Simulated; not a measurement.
**Run report: SnH₂Cl, geometry relaxation**

The run: geometry relaxation of SnH₂Cl, multiplicity 2. Method and program: PBE0/def2-SVP, UKS, core potentials def2-SVP.

Figures and captions count atoms from 1; the log counts them from 0 in places.

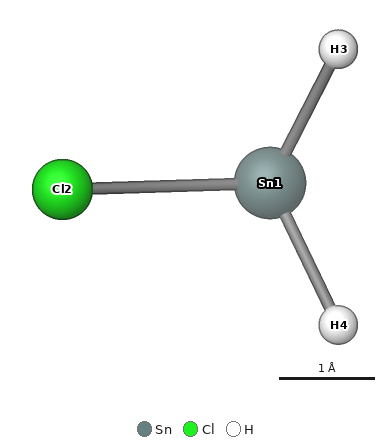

Figure 1. The input geometry (ball-and-stick view, seen on its broad side; atoms are numbered from 1 in the order of the input). Sticks mark near contacts. Bond lengths as drawn: Cl–Sn 2.32 Å and H–Sn 1.70 Å.

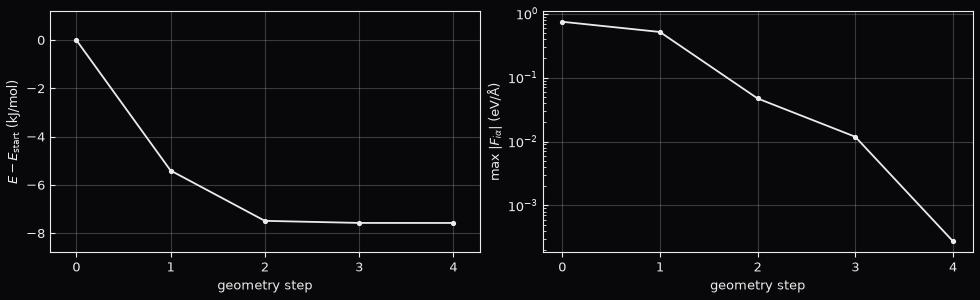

Figure 2. Progress of the relaxation, step by step (the first geometry is step 0 here and step 1 in the log).

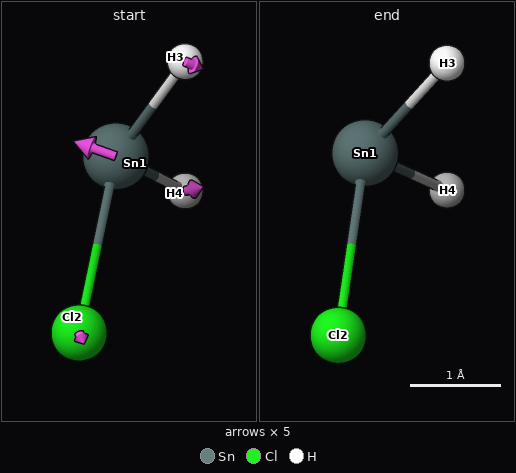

Figure 3. Before (left) and after (right) the relaxation, at one scale (ball-and-stick view, seen at an oblique angle). The pink arrows give the displacements, magnified 5 times. Over 4 geometry steps the energy falls by 7.57 kJ/mol. The largest force component goes from 0.75 to 0.00028 eV/Å. The atom that moves furthest after the best rigid fit is Sn1 (0.11 Å). By element the largest moves are Sn 0.11 Å, H 0.05 Å, Cl 0.03 Å. Among the contacts that change: Sn1–Cl2 2.316 → 2.370 Å, Sn1–H3 1.695 → 1.732 Å. Among the angles that change: H3–Sn1–H4 118.6° → 111.3°, Cl2–Sn1–H3 107.8° → 105.2°. (Atoms are counted from 1 in the order of the input.)

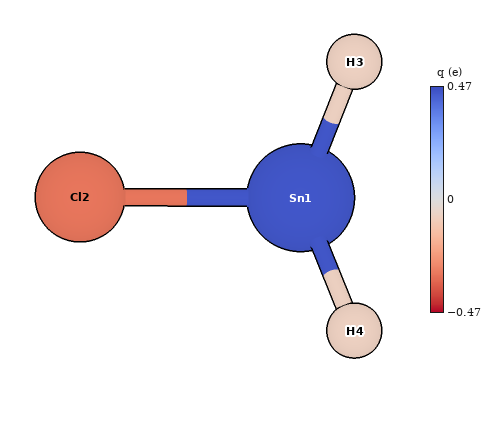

Figure 4. Mulliken charges, as the colour of each atom (ball-and-stick view, seen on its broad side; atoms are numbered from 1 in the order of the input). By element: Sn +0.45, Cl −0.31 and H −0.07 e.

The input and output of the run follow.

## The input
```yaml
crystal:
  periodic: [false, false, false]
  atoms:
    - {symbol: Sn, position_ang: [0.192400, -0.102900, 0.038600]}
    - {symbol: Cl, position_ang: [-0.250400, 1.295500, -1.753900]}
    - {symbol: H, position_ang: [0.602200, -1.626300, -0.582100]}
    - {symbol: H, position_ang: [1.301000, 0.686300, 1.049400]}
basis:
  gaussian:
    orbitals: def2-SVP
magnetization:
  spin_polarized: true
  initial_magnetization: 1
hamiltonian:
  xc: {name: PBE0}
relax: {}
```

Launched with:
```bash
dft run in.yaml --threads 1 --pin off --max-ram 3480MiB --events-out events.jsonl --progress --plain --runs-dir runs
```

## Log
```
The last accepted step is kept in runs//last_step.txt (removed where the run ends without a failure and the disk answers)
Functional definition: PBE0
  name "PBE0"
  parameter a = 0.25
  parameter kappa = 0.804
  parameter beta = 0.06672455060314922
  exchange = (1 - a)*pbe_x(kappa = kappa, mu = beta*pi^2/3) + a*exact_x
  correlation = pbe_c(beta = beta)
652 factors; integrals over basis functions are off by at most 3.0e-4 eV
mean field evaluation 1: about -18377.9143 eV, gradient 8.8e0 eV
mean field evaluation 2: about -18377.9221 eV, gradient 9.3e0 eV
mean field evaluation 4: about -18378.4134 eV, gradient 2.3e-1 eV
mean field evaluation 8: about -18378.4165 eV, gradient 8.7e-3 eV
mean field -18378.41646367 eV, -675.3943477017 hartree, gradient 6.0e-5 eV, S^2 0.751505; 0 other end points of the search recorded, 0 dependent functions left out
the calculation of the forces begins
reference -18378.41648898 eV, -675.3943486320 hartree; 21, 20 occupied and 33, 34 virtual orbitals, 652 factors
relax step   1: F+E_penalty+E_count = -18378.41646367 eV  Δ(F+E_penalty+E_count) = +0.000e0 eV  max|allowed force component| = 7.462e-1 eV/Å  Δτ_max = 0.0000 Å  (24 SCF iters, accepted)
these checks for a lower state are left out or cut short: starts, cluster_reference, orbital_swaps, neighbouring_geometries, increment
652 factors; integrals over basis functions are off by at most 2.6e-4 eV
mean field evaluation 16: about -18378.3810 eV, gradient 5.1e0 eV
mean field -18378.47246582 eV, -675.3964057430 hartree, gradient 1.1e-5 eV, S^2 0.752367; 0 other end points of the search recorded, 0 dependent functions left out
the calculation of the forces begins
reference -18378.47249035 eV, -675.3964066444 hartree; 21, 20 occupied and 33, 34 virtual orbitals, 652 factors
relax step   2: F+E_penalty+E_count = -18378.47246582 eV  Δ(F+E_penalty+E_count) = -5.600e-2 eV  max|allowed force component| = 5.168e-1 eV/Å  Δτ_max = 0.1689 Å  (29 SCF iters, accepted)
these checks for a lower state are left out or cut short: starts, cluster_reference, orbital_swaps, neighbouring_geometries, increment
652 factors; integrals over basis functions are off by at most 2.8e-4 eV
mean field -18378.49405977 eV, -675.3971993059 hartree, gradient 1.1e-5 eV, S^2 0.751983; 0 other end points of the search recorded, 0 dependent functions left out
the calculation of the forces begins
reference -18378.49408460 eV, -675.3972002184 hartree; 21, 20 occupied and 33, 34 virtual orbitals, 652 factors
relax step   3: F+E_penalty+E_count = -18378.49405977 eV  Δ(F+E_penalty+E_count) = -2.159e-2 eV  max|allowed force component| = 4.716e-2 eV/Å  Δτ_max = 0.0741 Å  (29 SCF iters, accepted)
these checks for a lower state are left out or cut short: starts, cluster_reference, orbital_swaps, neighbouring_geometries, increment
652 factors; integrals over basis functions are off by at most 2.8e-4 eV
mean field evaluation 32: about -18378.4950 eV, gradient 3.0e-2 eV
mean field -18378.49495930 eV, -675.3972323631 hartree, gradient 1.9e-5 eV, S^2 0.751991; 0 other end points of the search recorded, 0 dependent functions left out
the calculation of the forces begins
reference -18378.49498408 eV, -675.3972332737 hartree; 21, 20 occupied and 33, 34 virtual orbitals, 652 factors
relax step   4: F+E_penalty+E_count = -18378.49495930 eV  Δ(F+E_penalty+E_count) = -8.995e-4 eV  max|allowed force component| = 1.187e-2 eV/Å  Δτ_max = 0.0120 Å  (27 SCF iters, accepted)
these checks for a lower state are left out or cut short: starts, cluster_reference, orbital_swaps, neighbouring_geometries, increment
652 factors; integrals over basis functions are off by at most 2.8e-4 eV
mean field -18378.49496837 eV, -675.3972326964 hartree, gradient 3.0e-5 eV, S^2 0.751998; 0 other end points of the search recorded, 0 dependent functions left out
the calculation of the forces begins
reference -18378.49499315 eV, -675.3972336070 hartree; 21, 20 occupied and 33, 34 virtual orbitals, 652 factors
relax step   5: F+E_penalty+E_count = -18378.49496837 eV  Δ(F+E_penalty+E_count) = -9.070e-6 eV  max|allowed force component| = 2.761e-4 eV/Å  Δτ_max = 0.0006 Å  (20 SCF iters, accepted)
652 factors; integrals over basis functions are off by at most 2.8e-4 eV
mean field -18378.49496837 eV, -675.3972326964 hartree, gradient 3.0e-5 eV, S^2 0.751998; 1 other end points of the search recorded, 0 dependent functions left out
the calculation of the forces begins
reference -18378.49499315 eV, -675.3972336070 hartree; 21, 20 occupied and 33, 34 virtual orbitals, 652 factors
Total energy: -18378.49499315 eV, -675.3972336070 hartree
Atom 0 at     0.097730    -0.108275     0.086712 Å, force     0.000193     0.000136    -0.000276 eV/Å
Atom 1 at    -0.240049     1.311367    -1.780851 Å, force    -0.000099    -0.000014     0.000063 eV/Å
Atom 2 at     0.650978    -1.609575    -0.577202 Å, force     0.000008     0.000121     0.000235 eV/Å
Atom 3 at     1.336541     0.659084     1.023341 Å, force    -0.000102    -0.000243    -0.000022 eV/Å
Dipole moment:     0.027849    -0.307091     0.423351 e Å
```

## Trajectory as extended XYZ (Å, eV, eV/Å), 5 frames, from step=1 to step=5
```
4
Properties=species:S:1:pos:R:3:forces:R:3 step=1 energy=-18378.41646
Sn    0.1924   -0.1029    0.0386   -0.7399  -0.3048   0.7462
Cl   -0.2504    1.2955   -1.7539   -0.0297   0.4612  -0.6410
H     0.6022   -1.6263   -0.5821    0.3212  -0.2872  -0.2002
H     1.3010    0.6863    1.0494    0.4484   0.1307   0.0951
4
Properties=species:S:1:pos:R:3:forces:R:3 step=2 energy=-18378.47247
Sn    0.0407   -0.1092    0.1125    0.5168   0.0443  -0.2835
Cl   -0.2288    1.3122   -1.7868   -0.0516  -0.1123   0.1813
H     0.6795   -1.5910   -0.5740   -0.2094   0.1103   0.1050
H     1.3539    0.6406    1.0004   -0.2558  -0.0423  -0.0028
4
Properties=species:S:1:pos:R:3:forces:R:3 step=3 energy=-18378.49406
Sn    0.1082   -0.1083    0.0822   -0.0373  -0.0017   0.0185
Cl   -0.2439    1.3139   -1.7828    0.0205  -0.0174   0.0159
H     0.6451   -1.6192   -0.5799    0.0197   0.0472   0.0093
H     1.3357    0.6662    1.0325   -0.0030  -0.0280  -0.0437
4
Properties=species:S:1:pos:R:3:forces:R:3 step=4 energy=-18378.49496
Sn    0.0983   -0.1084    0.0866   -0.0119   0.0045  -0.0014
Cl   -0.2401    1.3113   -1.7808    0.0003  -0.0002   0.0002
H     0.6508   -1.6091   -0.5769    0.0038  -0.0085  -0.0039
H     1.3361    0.6588    1.0231    0.0077   0.0042   0.0051
4
Properties=species:S:1:pos:R:3:forces:R:3 step=5 energy=-18378.49497
Sn    0.0977   -0.1083    0.0867    0.0002   0.0001  -0.0003
Cl   -0.2400    1.3114   -1.7809   -0.0001   0.0000   0.0001
H     0.6510   -1.6096   -0.5772    0.0000   0.0001   0.0002
H     1.3365    0.6591    1.0233   -0.0001  -0.0002   0.0000
```

## Summary

| quantity | value |
| --- | --- |
| outcome | converged |
| total energy | −675.397234 hartree |
| basis functions | 54 |
| largest force | 0.000 eV/Å |
| ⟨S²⟩ | 0.752 |
| SCF solution under orbital rotations | stable |
| dipole moment | 2.52 D |
| hardware | 1 thread of Arm Neoverse V2, 24 GiB of memory available, shared host |
| wall time | 14 s |
| peak memory | 0.14 GiB |
